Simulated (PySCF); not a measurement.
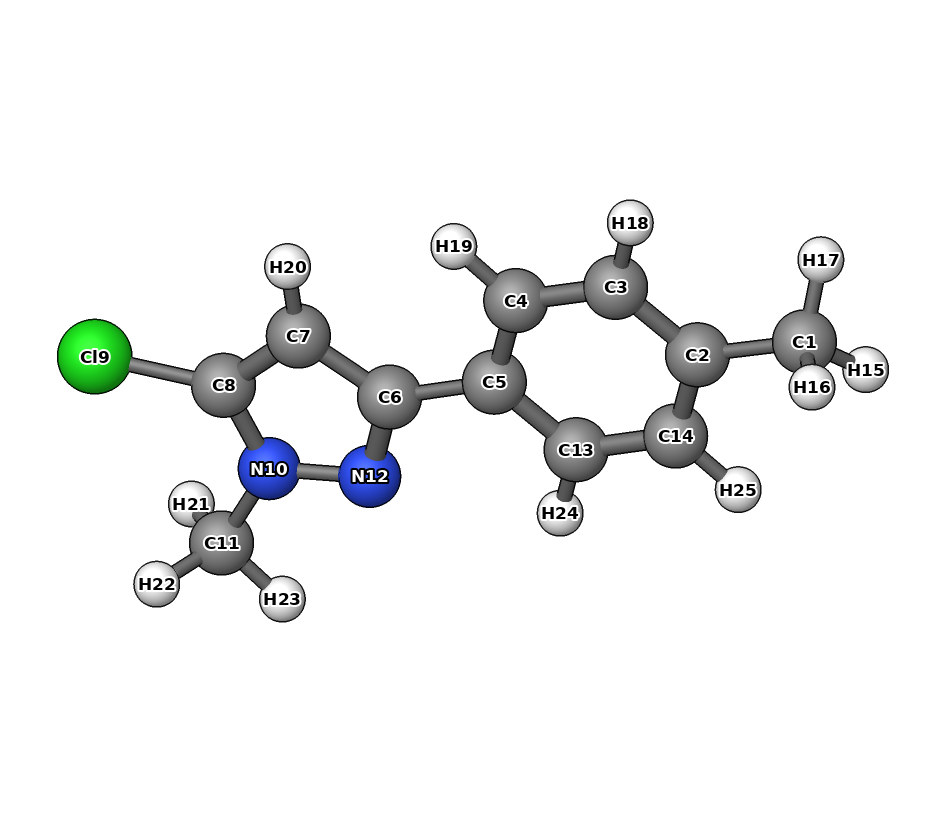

The thickness of each stick grows with its Mayer bond order. The computed structure is the end point of a PBE0-D3(BJ)/def2-SVP optimisation. No frequency run is at hand to confirm it as a minimum. Level of theory: PBE0/pcSseg-2 (PySCF 2.14.0).

List the Mayer bond orders of C1–C2, C2–C3, C2–C14, C3–C4, C4–C5, C5–C6, C5–C13, C6–C7, C6–N12, C7–C8, C8–Cl9, C8–N10, N10–C11, N10–N12, C13–C14 (bonds between heavy atoms, one of each equivalent set).

```json
{"bond": "C1–C2", "Mayer order": "0.99", "length (Å)": "1.501"}
{"bond": "C2–C3", "Mayer order": "1.37", "length (Å)": "1.399"}
{"bond": "C2–C14", "Mayer order": "1.34", "length (Å)": "1.401"}
{"bond": "C3–C4", "Mayer order": "1.48", "length (Å)": "1.391"}
{"bond": "C4–C5", "Mayer order": "1.32", "length (Å)": "1.400"}
{"bond": "C5–C6", "Mayer order": "1.01", "length (Å)": "1.468"}
{"bond": "C5–C13", "Mayer order": "1.40", "length (Å)": "1.402"}
{"bond": "C6–C7", "Mayer order": "1.28", "length (Å)": "1.418"}
{"bond": "C6–N12", "Mayer order": "1.55", "length (Å)": "1.333"}
{"bond": "C7–C8", "Mayer order": "1.53", "length (Å)": "1.379"}
{"bond": "C8–Cl9", "Mayer order": "1.00", "length (Å)": "1.707"}
{"bond": "C8–N10", "Mayer order": "1.27", "length (Å)": "1.356"}
{"bond": "N10–C11", "Mayer order": "0.99", "length (Å)": "1.439"}
{"bond": "N10–N12", "Mayer order": "1.03", "length (Å)": "1.331"}
{"bond": "C13–C14", "Mayer order": "1.47", "length (Å)": "1.389"}
```

Timing: the PBE0/pcSseg-2 NMR shielding run behind this (25 atoms in its input) took 2 min (wall time) on 2 threads of Arm Neoverse V1, with a peak memory of 1.6 GiB. The host was shared, so the time is rough.
